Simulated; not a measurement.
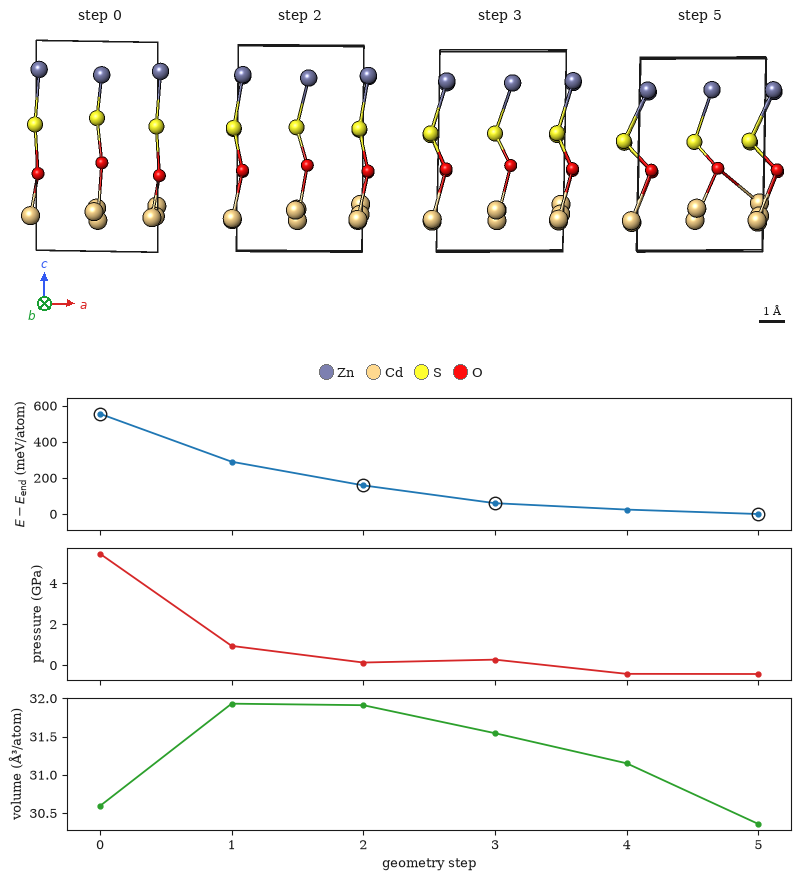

Frames of a relaxation of solid ZnCd3SO (a generated structure, set up in P1) (coarse preliminary run), marked on the history of the run. Style: ball-and-stick. Shown: the cell of the calculation, along the b axis.

Level of theory: DFT PBE, scalar-relativistic, plane waves, PAW. Set-up: plane-wave cutoff 420 eV; k-point mesh 4 × 4 × 4; occupations gaussian; smearing width 0.2 eV; no spin polarisation; cell and atoms relaxed; force threshold 0.025 eV/Å; at most 60 steps.

**What happens along the run?**

The run was cut off at its time limit before the relaxation converged, so the last structure is only a point on the way. Over 5 geometry steps the energy falls by 556 meV per atom. Largest force component: 12 eV/Å at the start, 0.47 eV/Å at the end. The pressure goes from 5.44 to −0.42 GPa. The atom that moves furthest relative to the cell is an S atom (0.70 Å along [−2 1 −2]). By element the largest moves are S 0.70 Å, O 0.63 Å, Cd 0.39 Å, Zn 0.36 Å. The volume changes by −0.8 %, with a 4.968 → 5.145 Å (+3.6 %), b 8.605 → 8.967 Å (+4.2 %), c 8.596 → 7.902 Å (−8.1 %), α 87.8° → 88.4°, β 91.0° → 88.7°, γ 90.5° → 90.2°. Near-neighbour distances that change, for instance: Cd–O 3.291 → 2.668 Å, S–Zn 1.790 → 2.314 Å, Cd–O 1.750 → 2.236 Å, Cd–Cd 2.653 → 3.069 Å. Bond angles that change, for instance: Zn–S–O 172.1° → 111.1°, Cd–O–S 167.9° → 111.1°, Cd–O–S 166.2° → 115.0°. The space group stays P1 (No. 1). From step 0 to 2: an S atom moves most (0.36 Å), volume +4.3 %, energy −397 meV per atom. From step 2 to 3: an S atom moves most (0.20 Å), volume −1.1 %, energy −98.7 meV per atom. From step 3 to 5: an S atom moves most (0.35 Å), volume −3.8 %, energy −60.1 meV per atom.

Limits of the set-up: without a dispersion correction the spacing of layers or molecules that only dispersion holds together is unreliable.

The PBE cell relaxation behind this (12 atoms in its input) was stopped at its time limit after 8.7 min of wall time on one thread of Intel Xeon 6975P-C (Granite Rapids), with a peak memory of 1.2 GiB. Launch command: `dft run input.yaml --threads 1 --pin off --max-ram 2560MiB --backend cpu --events-out ev --progress --plain --runs-dir out`. The host was shared, and the program was a development build.
